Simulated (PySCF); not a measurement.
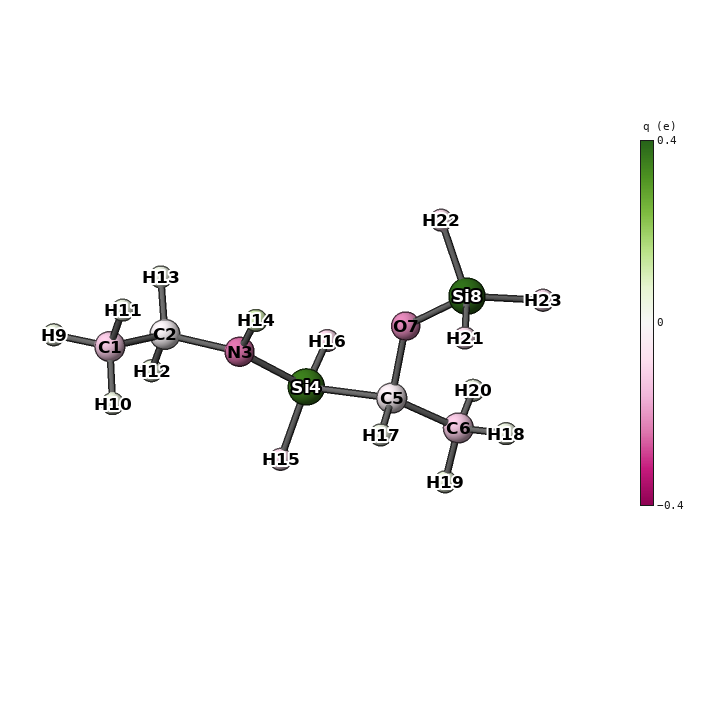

Atoms are coloured by their Hirshfeld charges. Computed geometry: GFN2-xTB optimisation. No frequency run is at hand to confirm it as a minimum. Level of theory: PBE0/pcSseg-1, gas phase (PySCF 2.14.0).

**Which atom carries the highest charge (most positive or least negative)?**

Si8 (0.38 e).

**And the lowest?**

N3 (−0.24 e).

Give the Hirshfeld charges atom by atom.

```csv
atom,value (e)
C1,−0.12
C2,−0.02
N3,−0.24
Si4,0.35
C5,−0.03
C6,−0.12
O7,−0.22
Si8,0.38
H9,0.04
H10,0.04
H11,0.04
H12,0.04
H13,0.03
H14,0.11
H15,−0.09
H16,−0.09
H17,0.03
H18,0.04
H19,0.05
H20,0.04
H21,−0.09
H22,−0.08
H23,−0.08
```

The geometry is semi-empirical. Around Si such bond lengths and angles can be off by a tenth of an ångström or more and by several degrees, and values that hang on the shape move with them.

The PBE0/pcSseg-1 NMR shielding run behind this (23 atoms in its input) took 81 s (wall time) on one thread of Arm Neoverse N1, with a peak memory of 1.1 GiB. The host was shared with other jobs, which can slow a run.
